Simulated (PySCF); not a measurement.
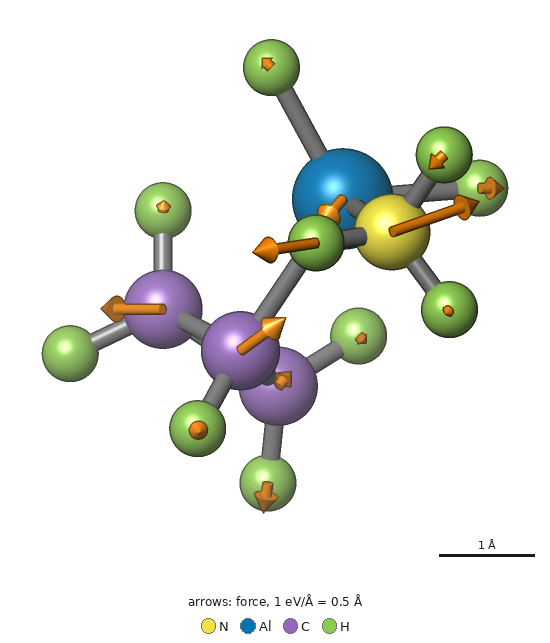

Starting geometry of C$_{3}$H$_{10}$AlN with the computed forces as orange arrows. Style: ball-and-stick. Shown from a free direction.

The start comes from GFN2-xTB. Its atoms were then displaced at random by about 0.01 Å.

Level of theory: PBE0-D3(BJ)/def2-SVP geometry optimisation, gas phase (PySCF 2.14.0, density-fitted response routines). 

> What follows when this structure is relaxed?

It isn't relaxed: the largest force vector, on the N atom, is 2.36 eV/Å. The final displacements have little in common with the starting forces (cosine between the two patterns −0.04). The atom that moves furthest after the best rigid fit is an H atom (1.25 Å). Largest moves by element: H 1.25 Å, Al 0.69 Å, C 0.62 Å, N 0.54 Å. Near-neighbour distances that change, for instance: Al–H 1.564 → 1.611 Å, C–C 1.474 → 1.513 Å, H–N 0.983 → 1.021 Å, Al–C 1.997 → 1.969 Å. Among the angles between lasting bonds that change: Al–C–H 133.7° → 118.5°, Al–C–C 105.5° → 120.6°, Al–C–C 107.7° → 118.9°. Among other motions, torsion angles change about Al–C by about 70°. The energy falls by 8.73 kcal/mol in 15 geometry steps.

Timing: the PBE0-D3(BJ)/def2-SVP geometry optimisation behind this (15 atoms in its input) took 84 s on one thread of Arm Neoverse V1, with a peak memory of 0.53 GiB. The host was shared with other jobs.
